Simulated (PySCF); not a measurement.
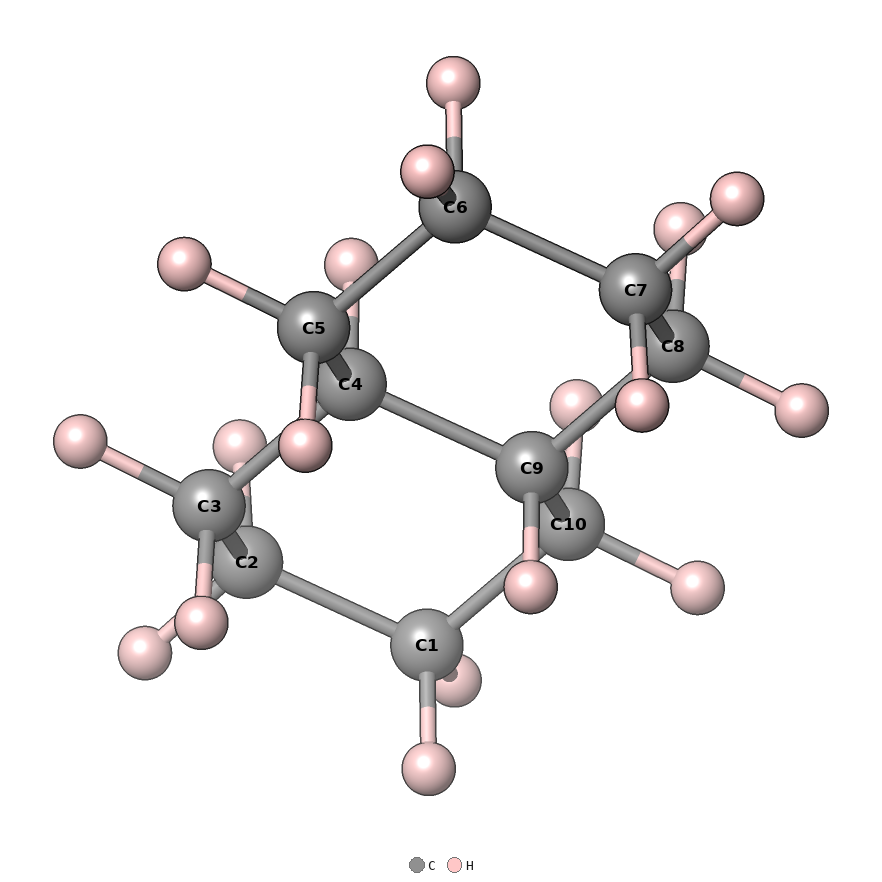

Distant atoms are faded towards the background colour. The computed structure is the end point of a PBE0-D3(BJ)/def2-SVP optimisation. No frequency run is at hand to confirm it as a minimum.

**What is the conformation of the ring C1–C2–C3–C4–C9–C10?**

It is a chair (Cremer–Pople θ = 0°, folded into 0 to 90°). The Cremer–Pople amplitude Q is 0.56 Å.

**Give the torsion angles round the ring, beginning with the bond from its second to its third atom.**

55°, −55°, 54°, −55°, 55°, −55°.

**Are the substituents other than hydrogen axial or equatorial?**

C5 on C4 is equatorial; C8 on C9 is equatorial.

The PBE0-D3(BJ)/def2-SVP geometry optimisation behind this (28 atoms in its input) took 2.5 min of wall time on one thread (processor not recorded).
